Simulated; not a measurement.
**How long must the leads be? bond stretched by 1.0 Å, between Au atomic chains**

Wanted: the current on a ladder of lead lengths and box widths.

Main program and level: unnamed code; DFT PBE, plane waves, PAW; current against voltage, self-consistent under bias.

### 1. The starting structure

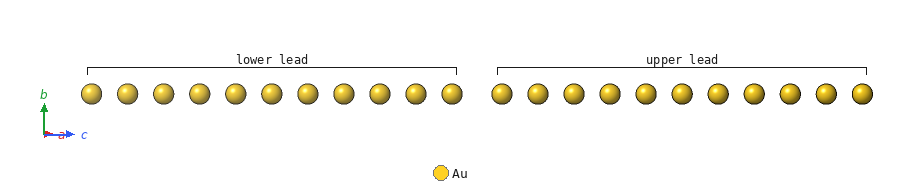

The starting structure, seen nearly along a (gold yellow).

The cell holds 22 atoms: 22 Au. Its edges and angles: a = 7.000 Å, b = 7.000 Å, c = 69.600 Å, α = 90.0°, β = 90.0°, γ = 90.0°. Electrodes: Au atomic chain; the apex atoms were set 3.600 Å apart. Regions: lower lead, 11 atoms (11 Au); upper lead, 11 atoms (11 Au). Vacuum lies along a, b and c.

### 2. The sweep under bias, lead atoms 11, setting 11 lead atoms, box 7 Å

Vacuum beyond both ends lets the two leads hold different Fermi levels, and the density is solved anew at each bias. Each lead has 11 atoms, since a wire screens slowly.

The input, input.yaml:

```yaml
crystal:
  lattice:
    - [7.0, 0.0, 0.0]
    - [0.0, 7.0, 0.0]
    - [0.0, 0.0, 69.6]
  atoms:
    - { symbol: Au, position: [0.5, 0.5, 0.0] }
    - { symbol: Au, position: [0.5, 0.5, 0.037356322] }
    - { symbol: Au, position: [0.5, 0.5, 0.074712644] }
    - { symbol: Au, position: [0.5, 0.5, 0.112068966] }
    - { symbol: Au, position: [0.5, 0.5, 0.149425287] }
    - { symbol: Au, position: [0.5, 0.5, 0.186781609] }
    - { symbol: Au, position: [0.5, 0.5, 0.224137931] }
    - { symbol: Au, position: [0.5, 0.5, 0.261494253] }
    - { symbol: Au, position: [0.5, 0.5, 0.298850575] }
    - { symbol: Au, position: [0.5, 0.5, 0.336206897] }
    - { symbol: Au, position: [0.5, 0.5, 0.373563218] }
    - { symbol: Au, position: [0.5, 0.5, 0.425287356] }
    - { symbol: Au, position: [0.5, 0.5, 0.462643678] }
    - { symbol: Au, position: [0.5, 0.5, 0.5] }
    - { symbol: Au, position: [0.5, 0.5, 0.537356322] }
    - { symbol: Au, position: [0.5, 0.5, 0.574712644] }
    - { symbol: Au, position: [0.5, 0.5, 0.612068966] }
    - { symbol: Au, position: [0.5, 0.5, 0.649425287] }
    - { symbol: Au, position: [0.5, 0.5, 0.686781609] }
    - { symbol: Au, position: [0.5, 0.5, 0.724137931] }
    - { symbol: Au, position: [0.5, 0.5, 0.761494253] }
    - { symbol: Au, position: [0.5, 0.5, 0.798850575] }
kpoints:
  mp_grid: { grid: [1, 1, 1] }
scf:
  occupations: { method: fermi_dirac, width: 0.1 }
hamiltonian:
  xc: pbe
output:
  current_voltage:
    leads: [[4, 5], [16, 17]]
    bias: [0.5, 1.0]
    electrode_ends: [10, 11]
    kmesh: [1, 1]
  write_potential: true
  write_density: true
  volumetric_format: npy
basis:
  ecutwfc: "340 eV"
```

The run is started by

```console
> dft run input.yaml --threads 8 --pin off --max-ram 16384MiB --backend cpu --events-out ev --progress --plain --runs-dir out
```

Numbers of over 12 decimals in the logs are rounded to 6 here.

The program printed:

```text
Warning: basis.ecutwfc = 340 eV is below the records' recommended 420 eV, and the density's cutoff is lower with it unless basis.ecutrho_ratio is high enough to keep the records' density cutoff: compare with a run at a higher cutoff
Engine: dft, aarch64-unknown-linux-gnu
Pseudopotentials: kind: paw
Pseudopotential: Au, paw, valence charge 19, recommended cutoff 420 eV (normal), Au.paw
Functional definition: PBE
  parameter kappa = 0.804
  parameter beta = 0.066725
  exchange = pbe_x(kappa = kappa, mu = beta*pi^2/3)
  correlation = pbe_c(beta = beta)
Crystal: 22 atoms, lattice volume = 3410.400 Å³
Basis set: ecut = 340 eV, 48725 PW (Γ)
Bands: 251, of which v1, the nominal top of the filled ones, is band 209 counted from 1 (208 counted from 0)
Symmetry: 16 space group operations
Space group: P4/mmm (ITA 123), of the structure as read, at distance tolerance 1.5e-4 Å
k-points: 1
Non-local potential: Au, projectors of the file, l = 0: 3, l = 1: 2, l = 2: 2, l = 3: 1
PAW form: soft (Blöchl's): semilocal exchange-correlation on the pseudo side does not see the compensation charge
PAW one-centre angular grid: Au, 590 points (default); XC on 64 Gauss nodes
Initial density: superposition of atomic densities (neutral atoms: chi_scale 0, normalization atom), corrected by the library's trained network
Initial wavefunctions: pseudopotential atomic-orbital guess
Functional: x = pbe(κ = 0.804, μ = 0.219515), c = pbe(β = 0.066725)
SCF iter   1: F=—  HF=-289251.760674 eV  |F-HF|=—  |Δ(HF+E_count)|=         —  Δρ=2.90e-3  dr2=1.36e0  ethr=1.77e-3  ⟨swp⟩=8.0  Hψ=1128  notcnv=0  defer=5
preconditioner: auto → LDOS  [insulator: Δε(μ)=0.334 eV  Ē_g=6.071 eV  σ=0.100 eV  W_gap=0.67  n_scr=374 (ndim 8)  ℏωp=9.9 eV  f_vac=0.737  D(μ)=23.24/eV (n_scr^D=84)  ε∞_Penn≈3.7  β→1.0]
SCF iter   2: F=—  HF=-289251.730106 eV  |F-HF|=—  |Δ(HF+E_count)|=   3.06e-2  Δρ=1.81e-3  dr2=2.03e-1  ethr=3.26e-4  ⟨swp⟩=2.0  Hψ=385  notcnv=0  defer=27
SCF iter   3: F=—  HF=-289251.722588 eV  |F-HF|=—  |Δ(HF+E_count)|=   7.52e-3  Δρ=1.23e-3  dr2=1.15e-1  ethr=4.87e-5  ⟨swp⟩=2.0  Hψ=383  notcnv=0  defer=27
SCF iter   4: F=—  HF=-289251.702695 eV  |F-HF|=—  |Δ(HF+E_count)|=   1.99e-2  Δρ=3.14e-4  dr2=1.01e-2  ethr=2.76e-5  ⟨swp⟩=2.0  Hψ=378  notcnv=0  defer=27
SCF iter   5: F=—  HF=-289251.702125 eV  |F-HF|=—  |Δ(HF+E_count)|=   5.69e-4  Δρ=1.71e-4  dr2=2.52e-3  ethr=2.41e-6  ⟨swp⟩=2.0  Hψ=338  notcnv=0  defer=27
SCF iter   6: F=—  HF=-289251.702379 eV  |F-HF|=—  |Δ(HF+E_count)|=   2.54e-4  Δρ=7.00e-5  dr2=4.82e-4  ethr=6.02e-7  ⟨swp⟩=2.0  Hψ=336  notcnv=0  defer=27
SCF iter   7: F=—  HF=-289251.702584 eV  |F-HF|=—  |Δ(HF+E_count)|=   2.05e-4  Δρ=3.39e-5  dr2=8.06e-5  ethr=1.15e-7  ⟨swp⟩=2.0  Hψ=344  notcnv=0  defer=27
SCF iter   8: F=—  HF=-289251.703348 eV  |F-HF|=—  |Δ(HF+E_count)|=   7.65e-4  Δρ=1.71e-5  dr2=2.09e-5  ethr=1.93e-8  ⟨swp⟩=2.0  Hψ=373  notcnv=0  defer=27
SCF iter   9: F=—  HF=-289251.703353 eV  |F-HF|=—  |Δ(HF+E_count)|=   4.02e-6  Δρ=7.41e-6  dr2=4.99e-6  ethr=4.99e-9  ⟨swp⟩=2.0  Hψ=347  notcnv=0  defer=27
SCF iter  10: F=—  HF=-289251.703353 eV  |F-HF|=—  |Δ(HF+E_count)|=   4.62e-7  Δρ=3.05e-6  dr2=8.95e-7  ethr=1.19e-9  ⟨swp⟩=2.0  Hψ=346  notcnv=0  defer=27
SCF iter  11: F=—  HF=-289251.703353 eV  |F-HF|=—  |Δ(HF+E_count)|=   3.38e-7  Δρ=1.32e-6  dr2=1.37e-7  ethr=2.14e-10  ⟨swp⟩=2.0  Hψ=346  notcnv=0  defer=27
SCF iter  12: F=-289251.703354 eV  HF=-289251.703353 eV  |F-HF|=2.16e-8  |Δ(HF+E_count)|=   1.88e-7  Δρ=5.37e-7  dr2=2.19e-8  ethr=2.39e-11  ⟨swp⟩=13.0  Hψ=915  notcnv=0
smearing: bands 205 to 209 share 8.442 electrons (they would hold 8.000 with every lower band full and every higher one empty; bands counted from 0; each is filled to between 0.8392 and 0.8514 of a full level; at each k-point the levels lie within 9.3e-3 eV, against a smearing width of 0.1000 eV). The entropy term TS of this state is 0.9597 eV
SCF 1 converged in 12 iterations: F = -289251.703354 eV  dr2 = 2.19e-8
  greatest PAW one-centre occupation: 1.000 electrons in one spin orbital (limit 2), on the Au atom at site 20 (counted from 0), in its partial waves of l = 0
bias +0 V, iteration  1: dr2 2.45e1 eV, mean Fermi level -3.3302 eV
bias +0 V, iteration  2: dr2 3.92e0 eV, mean Fermi level -3.4417 eV
bias +0 V, iteration  3: dr2 3.22e0 eV, mean Fermi level -3.4368 eV
bias +0 V, iteration  4: dr2 1.08e-1 eV, mean Fermi level -3.3926 eV
bias +0 V, iteration  5: dr2 1.59e-1 eV, mean Fermi level -3.4065 eV
bias +0 V, iteration  6: dr2 9.54e-2 eV, mean Fermi level -3.4171 eV
bias +0 V, iteration  7: dr2 8.71e-2 eV, mean Fermi level -3.4135 eV
bias +0 V, iteration  8: dr2 7.48e-3 eV, mean Fermi level -3.4098 eV
bias +0 V, iteration  9: dr2 9.47e-3 eV, mean Fermi level -3.4117 eV
bias +0 V, iteration 10: dr2 4.29e-3 eV, mean Fermi level -3.4091 eV
bias +0 V, iteration 11: dr2 1.11e-3 eV, mean Fermi level -3.4099 eV
bias +0 V, iteration 12: dr2 4.20e-4 eV, mean Fermi level -3.4102 eV
bias +0 V, iteration 13: dr2 2.21e-4 eV, mean Fermi level -3.4104 eV
bias +0 V, iteration 14: dr2 1.69e-4 eV, mean Fermi level -3.4108 eV
bias +0 V, iteration 15: dr2 1.35e-4 eV, mean Fermi level -3.4109 eV
bias +0 V, iteration 16: dr2 1.12e-4 eV, mean Fermi level -3.4112 eV
bias +0 V, iteration 17: dr2 4.57e-5 eV, mean Fermi level -3.4111 eV
bias +0 V, iteration 18: dr2 1.06e-5 eV, mean Fermi level -3.4111 eV
bias +0 V, iteration 19: dr2 3.03e-6 eV, mean Fermi level -3.4109 eV
bias +0 V, iteration 20: dr2 2.01e-6 eV, mean Fermi level -3.4109 eV
bias +0 V, iteration 21: dr2 3.59e-7 eV, mean Fermi level -3.4109 eV
bias +0 V, iteration 22: dr2 4.00e-7 eV, mean Fermi level -3.4109 eV
bias +0 V, iteration 23: dr2 5.31e-8 eV, mean Fermi level -3.4109 eV
bias +0.5 V, iteration  1: dr2 4.98e1 eV, mean Fermi level -3.2532 eV
bias +0.5 V, iteration  2: dr2 3.12e0 eV, mean Fermi level -3.3561 eV
bias +0.5 V, iteration  3: dr2 4.84e0 eV, mean Fermi level -3.3735 eV
bias +0.5 V, iteration  4: dr2 1.54e0 eV, mean Fermi level -3.3884 eV
bias +0.5 V, iteration  5: dr2 1.33e0 eV, mean Fermi level -3.4025 eV
bias +0.5 V, iteration  6: dr2 4.44e-1 eV, mean Fermi level -3.4115 eV
bias +0.5 V, iteration  7: dr2 1.24e-1 eV, mean Fermi level -3.4172 eV
bias +0.5 V, iteration  8: dr2 2.46e-1 eV, mean Fermi level -3.4006 eV
bias +0.5 V, iteration  9: dr2 4.97e-2 eV, mean Fermi level -3.3986 eV
bias +0.5 V, iteration 10: dr2 4.08e-2 eV, mean Fermi level -3.3977 eV
bias +0.5 V, iteration 11: dr2 2.02e-2 eV, mean Fermi level -3.3984 eV
bias +0.5 V, iteration 12: dr2 6.64e-3 eV, mean Fermi level -3.3972 eV
bias +0.5 V, iteration 13: dr2 5.63e-3 eV, mean Fermi level -3.3968 eV
bias +0.5 V, iteration 14: dr2 5.97e-3 eV, mean Fermi level -3.3978 eV
bias +0.5 V, iteration 15: dr2 3.58e-3 eV, mean Fermi level -3.3975 eV
bias +0.5 V, iteration 16: dr2 2.34e-3 eV, mean Fermi level -3.3980 eV
bias +0.5 V, iteration 17: dr2 2.34e-3 eV, mean Fermi level -3.3986 eV
[...]
bias +1 V, iteration 38: dr2 1.95e-6 eV, mean Fermi level -3.3638 eV
bias +1 V, iteration 39: dr2 2.09e-6 eV, mean Fermi level -3.3638 eV
bias +1 V, iteration 40: dr2 1.38e-6 eV, mean Fermi level -3.3638 eV
bias +1 V, iteration 41: dr2 1.00e-6 eV, mean Fermi level -3.3638 eV
bias +1 V, iteration 42: dr2 8.77e-7 eV, mean Fermi level -3.3638 eV
bias +1 V, iteration 43: dr2 1.38e-6 eV, mean Fermi level -3.3638 eV
bias +1 V, iteration 44: dr2 4.91e-7 eV, mean Fermi level -3.3638 eV
bias +1 V, iteration 45: dr2 2.09e-7 eV, mean Fermi level -3.3638 eV
bias +1 V, iteration 46: dr2 3.98e-7 eV, mean Fermi level -3.3638 eV
bias +1 V, iteration 47: dr2 1.14e-7 eV, mean Fermi level -3.3638 eV
bias +1 V, iteration 48: dr2 1.61e-7 eV, mean Fermi level -3.3638 eV
bias +1 V, iteration 49: dr2 7.81e-8 eV, mean Fermi level -3.3638 eV
transmission: 8 of 36 steps passed
transmission: 15 of 36 steps passed
[...]
transmission: 36 of 36 steps passed
WARN: The output density's exchange-correlation potential varies sharply where the density is thin. Do not read a vacuum level from v_tot or v_xc, or from such a field of the output density. On a cell that repeats whose density bears no net charge and no dipole along the vacuum's axis use v_es (v_loc + v_h of the components); under efield.dipole_correction with no amplitude use v_es + v_field, which holds any externa [...]
SCF converged after 12 iterations
Free energy (F): -289251.703354 eV
Harris-Foulkes:  -289251.703353 eV  (|F-HF|=2.16e-8)
Internal energy: -289250.743619 eV  (E = F + TS)
E sigma→0 (E₀):  -289251.223486 eV
Entropy (-TS):   -0.959734 eV (-43.624 meV/atom)
Fermi energy:    -3.492372 eV
--- Per-component energies (eV) ---
  E_band       = -13518.231874
  E_kinetic    = 13329.533340
  E_local      = -210471.573549  (includes V_loc(G=0)·N_el)
  E_nonlocal   = 1649.878077
  E_hartree    = 97982.979612
  E_xc         = -4968.496275
  E_vxc        = -5983.021439  (∫ρ·V_xc dr)
  E_paw        = -213574.912444  (= ΣΔE_a)
  E_vpaw       = -8009.097287  (= ΣTr[D̂ρ^β])
  E_aug_tail   = 0.080657  (compensation charges beyond the density's cutoff)
  E_ewald      = 26801.766963
  E_smearing   = -0.959734  (= −TS)
  E_closure    = -0.000000  (closes the sum)
  Σ components = -289251.703354   (vs F -289251.703354, Δ=0.00e0)
--- Band table (eV) ---
  k-point 0: bands = [... 205 lower, -3.6669, -3.6669, -3.6581, -3.6576, -3.6576, -3.3508, -3.1926, -2.6659, ... 38 higher]
--- Current–voltage curve ---
  leads      : [4, 5] from 69.60 to 95.60 and [16, 17] from 99.20 to 125.20 Å, reservoirs outside 86.15 and 108.65
  electrodes : end at 95.60 and 99.20 Å
  density    : 269 bands, filled at a thermal energy of 2.585e-2 eV; current at 300 K
  bias (V)   current (A)   every other point   every other energy   edges, levels   drop (V)   electrons moved   misfit (meV)   iterations
        +0      0.0000e0                   -             0.0000e0        0.0000e0     +0.000            0.00e0          111.0   23
      +0.5     2.3016e-5                   -            2.3030e-5        0.0000e0     +0.302           2.38e-2          116.5   38
        +1     4.2182e-5                   -            4.2180e-5      2.3128e-10     +0.579           4.50e-2          130.8   49
  At 0 V the conductance is 6.3079e-5 S, 1.2873e14 S/m².
```

Wall time 13 min (8 threads of Arm Neoverse N1, shared host); peak memory 3.5 GiB.

In the SCF lines HF is the Harris–Foulkes energy and dr2 the Hartree energy of the density residual, in eV; the loop may stop once dr2 is under the threshold and the program's other checks hold. Hψ counts applications of the Hamiltonian.

Numbers from this step:

```yaml
conductance_at_zero_bias: 0.8141 G₀
current_at_the_highest_bias: 42.18 μA
largest_misfit_of_the_leads: 130.8 meV
```

Cell area 49.000 Å^2. The current through one cell by bias:

```tsv
bias (V)	current through one cell (μA)
0.000	0
0.500	23.0
1.000	42.2
```

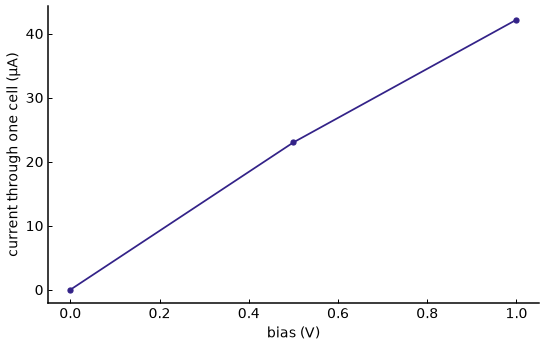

Current through one cell, plotted against bias.

Bias 0 V. Transmission and channels at 0 V against energy, zero at the mean Fermi level:

```tsv
energy (eV)	transmission	channels, lower lead	channels, upper lead
-0.259	0.874	4	4
-0.233	0.886	4	4
-0.207	0.901	4	4
-0.181	0.923	4	4
-0.155	0.957	4	4
-0.129	1.03	4	4
-0.103	1.31	4	4
-0.078	0.882	3	3
-0.052	0.862	3	3
-0.026	0.865	3	3
0.000	0.868	3	3
0.026	0.829	3	3
0.052	0.578	1	1
0.078	0.575	1	1
0.103	0.573	1	1
0.129	0.571	1	1
0.155	0.570	1	1
0.181	0.569	1	1
0.207	0.568	1	1
0.233	0.567	1	1
0.259	0.566	1	1
```

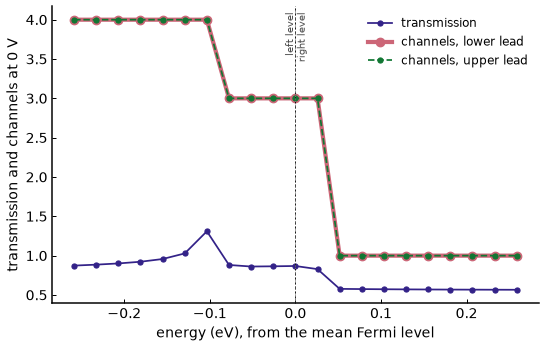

Transmission and channels at 0 V, plotted against energy.

Bias 0.5 V. Table of transmission and channels at 0.5 V by energy, zero at the mean Fermi level:

```tsv
energy (eV)	transmission	channels, lower lead	channels, upper lead
-0.517	0.810	4	4
-0.439	0.843	4	4
-0.362	0.884	4	4
-0.336	0.929	4	4
-0.284	0.758	4	3
-0.207	0.738	4	3
-0.129	0.545	4	1
-0.052	0.557	4	1
0.000	0.571	4	1
0.026	0.724	3	1
0.052	0.601	3	1
0.129	0.576	3	1
0.207	0.574	1	1
0.284	0.574	1	1
0.362	0.575	1	1
0.439	0.577	1	1
0.517	0.578	1	1
```

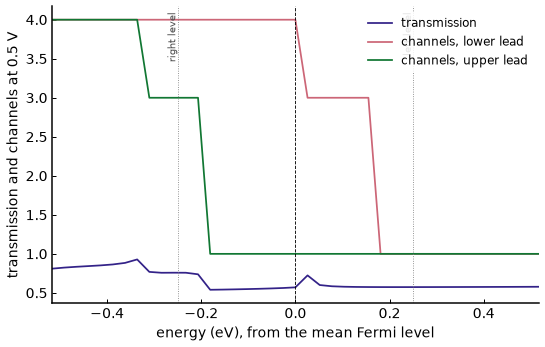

Transmission and channels at 0.5 V against energy.

Bias 1 V. Transmission and channels at 1 V against energy, zero at the mean Fermi level:

```tsv
energy (eV)	transmission	channels, lower lead	channels, upper lead
-0.698	0.757	6	4
-0.595	0.901	4	4
-0.543	0.951	4	4
-0.491	0.733	4	3
-0.388	0.473	4	1
-0.310	0.466	4	1
-0.207	0.472	4	1
-0.103	0.494	4	1
0.000	0.528	4	1
0.052	0.593	4	1
0.103	0.552	3	1
0.207	0.564	3	1
0.310	0.576	1	1
0.388	0.583	1	1
0.491	0.591	1	1
0.595	0.597	1	1
0.698	0.603	1	1
```

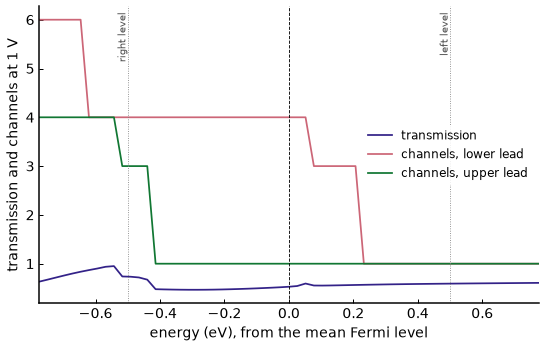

Transmission and channels at 1 V against energy.

Table of Hartree potential energy less that at 0 V, planar mean by z:

```tsv
z (Å)	0.5 V (eV)	1 V (eV)
65	0.0988	0.224
70	0.242	0.509
75	0.241	0.506
80	0.201	0.401
85	0.159	0.280
90	0.127	0.198
95	0.102	0.157
100	-0.123	-0.263
105	-0.164	-0.339
110	-0.172	-0.352
115	-0.191	-0.372
120	-0.218	-0.420
125	-0.214	-0.407
130	-0.0667	-0.107
```

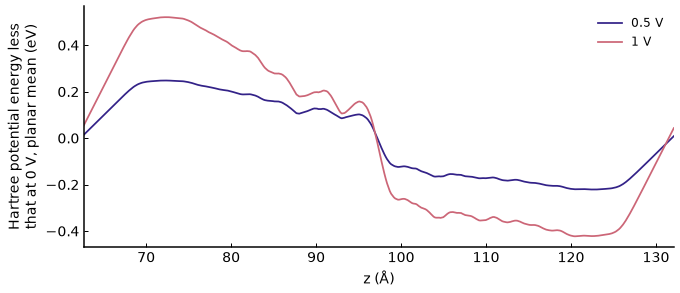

Hartree potential energy less that at 0 V, planar mean, plotted against z.

The electron density less that at 0 V, planar mean (0.5 V) oscillates, so the rows of the table below give means over windows of 5 Å about each position, cut where the curve ends. Its first 14 maxima inside the range that stand out by 2 % of the span (Å: e/Å³): 69.0: 9.5e-5, 71.7: 2.7e-5, 72.7: 2.8e-5, 74.4: 6.2e-5, 75.3: 5.3e-5, 77.0: 5.6e-5, 78.0: 3.2e-5, 79.6: 9.7e-5, 80.3: 3.0e-5, 82.2: 1.6e-4, 82.8: 1.1e-4, 84.8: 9.5e-5, 85.6: 2.2e-4, 88.2: 3.5e-5. Its first 14 minima: 71.2: -1.5e-6, 72.2: 2.2e-6, 73.3: -1.1e-5, 74.8: 1.1e-5, 76.4: -5.5e-5, 77.4: -4.6e-5, 79.0: -4.1e-5, 80.1: -3.0e-5, 81.2: -1.1e-4, 82.7: 2.2e-5, 84.0: -1.4e-4, 85.1: -1.4e-4, 87.7: -5.4e-4, 89.0: -5.6e-5.

The electron density less that at 0 V, planar mean by z; means over each step:

```tsv
z (Å)	0.5 V (e/Å³)	1 V (e/Å³)
65	1.6e-6	3.7e-6
70	3.9e-5	7.6e-5
75	6.4e-6	1.8e-5
80	3.0e-6	9.6e-6
85	2.5e-5	4.3e-5
90	-8.1e-7	1.6e-5
95	7.1e-5	1.1e-4
100	-7.7e-5	-1.6e-4
105	-8.0e-6	-7.6e-6
110	-8.8e-6	-1.3e-5
115	2.6e-6	3.4e-6
120	-3.3e-6	-5.6e-6
125	-3.8e-5	-7.5e-5
130	-2.1e-6	-3.1e-6
```

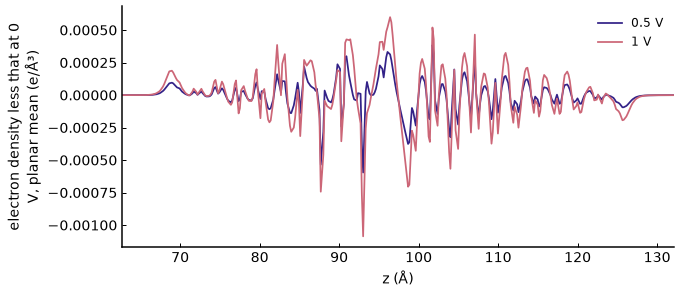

Electron density less that at 0 V, planar mean, plotted against z.

By hand: at 1 V the window reaches from -0.5 to 0.5 eV, and the mean transmission a spin over it is 0.543. With sharp Fermi edges I = G0 × V × T̄ = 77.48 μS × 1 V × 0.543 = 42.1 μA, against 42.2 μA from the program at 300 K.

The zero-bias conductance is 0.814 G₀; current over voltage goes 0.594 at +0.5 V and 0.544 at +1 V in the same unit. The leads' misfit reaches 131 meV.

(Part 1 of 3 ends here.)

[Logs are printed without paths, hosts, clocks, repeated set-up lines and the standing remarks that a program may print on its own settings, such as how far it seeks lower states.]

[Hosts, paths, dates, database ids (printed as entryN), source tags and the programs' standing remarks are cut or masked in the printed files.]
